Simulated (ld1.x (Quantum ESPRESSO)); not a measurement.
## Tc: pseudopotential generation

System: technetium (Tc, Z = 43), core [Kr], reference valence 4d5 5s0.5 5p0 (an ion of charge +1.5), valence charge 7.
Method: RRKJ potential, LDA (PZ), scalar-relativistic, made with ld1.x (Quantum ESPRESSO) 7.5.

Input file:
```
 &input
   title='Tc', zed=43., rel=1, dft='PZ', iswitch=3,
   config='[Kr] 4d5 5s0.5 5p0',
   nld=3, rlderiv=3.40, eminld=-3.0, emaxld=5.0, deld=0.02
 /
 &inputp
   pseudotype=2, tm=.false., rho0=0.001, lloc=0,
   nlcc=.false.,
   file_pseudopw='Tc.UPF', file_wfcaegen='ae.wfc', file_wfcncgen='nc.wfc', file_beta='beta', file_chi='chi'
 /
3
5P  2  1   0.00   0.00  3.15  3.15  0.0
4D  3  2   5.00   0.00  2.15  2.15  0.0
5S  1  0   0.50   0.00  2.35  2.35  0.0
 &test
   configts(1)='4d5 5s0.5 5p0'
 /
```

Launched with:
```bash
ld1.x < Tc.in > Tc.out
```

The program's output:
```
     Program LD1 v.7.5
     --------------------------- All-electron run ----------------------------

     Tc
     scalar relativistic calculation

     atomic number is 43.00
     dft =PZ   lsd =0 sic =0 latt =0  beta=0.20 tr2=1.0E-14
     Exchange-correlation= PZ
                           (   1   1   0   0   0   0   0)
     mesh =1231 r(mesh) = 100.86670 a.u. xmin = -7.00 dx = 0.01250
     1 Ry =  13.60569312 eV, c = 137.03599908

     n l     nl                  e(Ry)          e(Ha)          e(eV)
     1 0     1S 1( 2.00)     -1532.6234      -766.3117    -20852.4030
     2 0     2S 1( 2.00)      -219.4604      -109.7302     -2985.9115
     2 1     2P 1( 6.00)      -196.6500       -98.3250     -2675.5600
     3 0     3S 1( 2.00)       -38.9041       -19.4520      -529.3171
     3 1     3P 1( 6.00)       -31.4165       -15.7082      -427.4431
     4 0     4S 1( 2.00)        -6.2664        -3.1332       -85.2589
     4 1     4P 1( 6.00)        -4.2096        -2.1048       -57.2748
     3 2     3D 1(10.00)       -19.2584        -9.6292      -262.0241
     4 2     4D 1( 5.00)        -1.3541        -0.6770       -18.4234
     5 0     5S 1( 0.50)        -1.1166        -0.5583       -15.1924
     5 1     5P 1( 0.00)        -0.7451        -0.3726       -10.1377

     final scf error:  7.4E-15 reached in  32 iterations

     Etot =   -8561.400765 Ry,   -4280.700382 Ha, -116483.791506 eV

     Ekin =    8837.874880 Ry,    4418.937440 Ha,  120245.413480 eV
     Encl =  -20606.021463 Ry,  -10303.010731 Ha, -280359.204511 eV
     Eh   =    3453.798137 Ry,    1726.899069 Ha,   46991.317568 eV
     Exc  =    -247.052319 Ry,    -123.526160 Ha,   -3361.318043 eV

     normalization and overlap integrals

     s(1S/1S) =  1.000000  <r> =   0.0343  <r2> =    0.0016  r(max) =   0.0224
     s(2S/2S) =  1.000000  <r> =   0.1498  <r2> =    0.0264  r(max) =   0.1257
     s(2P/2P) =  1.000000  <r> =   0.1304  <r2> =    0.0208  r(max) =   0.1004
     s(3S/3S) =  1.000000  <r> =   0.4162  <r2> =    0.1984  r(max) =   0.3730
     s(3P/3P) =  1.000000  <r> =   0.4169  <r2> =    0.2022  r(max) =   0.3638
     s(4S/4S) =  1.000000  <r> =   1.0566  <r2> =    1.2661  r(max) =   0.9525
     s(4P/4P) =  1.000000  <r> =   1.1709  <r2> =    1.5723  r(max) =   1.0266
     s(3D/3D) =  1.000000  <r> =   0.3993  <r2> =    0.1914  r(max) =   0.3092
     s(4D/4D) =  1.000000  <r> =   1.6486  <r2> =    3.2676  r(max) =   1.2697
     s(5S/5S) =  1.000000  <r> =   2.9000  <r2> =    9.4697  r(max) =   2.5569
     s(5P/5P) =  1.000000  <r> =   3.5363  <r2> =   14.1270  r(max) =   3.0842

     ------------------------ End of All-electron run ------------------------

     --------------------- Generating NC pseudopotential ---------------------

      Generating local pot.: lloc=0, matching radius rcloc =   2.3500

      Wfc   5P  rcut= 3.123  Estimated cut-off energy=       17.82 Ry
     l=   1 Node at 0.48495454
      This function has    1 nodes for 0 < r <    3.123

 %%%%%%%%%%%%%%%%%%%%%%%%%%%%%%%%%%%%%%%%%%%%%%%%%%%%%%%%%%%%%%%%%%%%%%%%%%%%%%
     Error in routine compute_phi (1):
     phi has nodes before r_c
 %%%%%%%%%%%%%%%%%%%%%%%%%%%%%%%%%%%%%%%%%%%%%%%%%%%%%%%%%%%%%%%%%%%%%%%%%%%%%%

     stopping ...
```

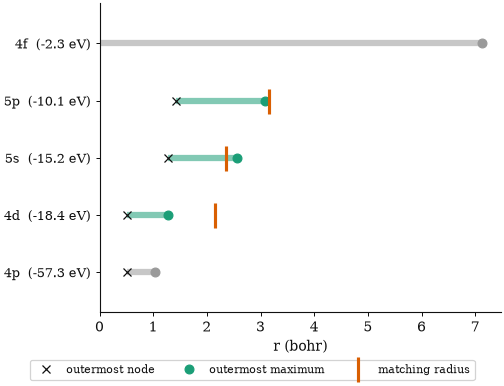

Outer shells of the all-electron reference atom: each bar runs from the outermost node (or the nucleus) to the outermost maximum of u(r); the tick is the radius chosen for the pseudo-wave. Shells without a tick have no pseudo-wave of their own. Levels, nodes and maxima are from ld1.x, scalar-relativistic.

- Radii against the shells: 4d: 2.15 bohr, outside the maximum; 5s: 2.35 bohr, between node and maximum; 5p: 3.15 bohr, outside the maximum.

What the run reported:

```tsv
quantity	value
outcome	ended with an error
hardware	1 CPU thread, shared host
```

Diagnosis:

The generator stopped with the message “compute_phi: phi has nodes before r_c”. In words: the RRKJ expansion in Bessel functions gave a pseudo-wave with a node inside its radius.

The calculation behind this lasted 0.09 s of wall time on one thread (processor not recorded).
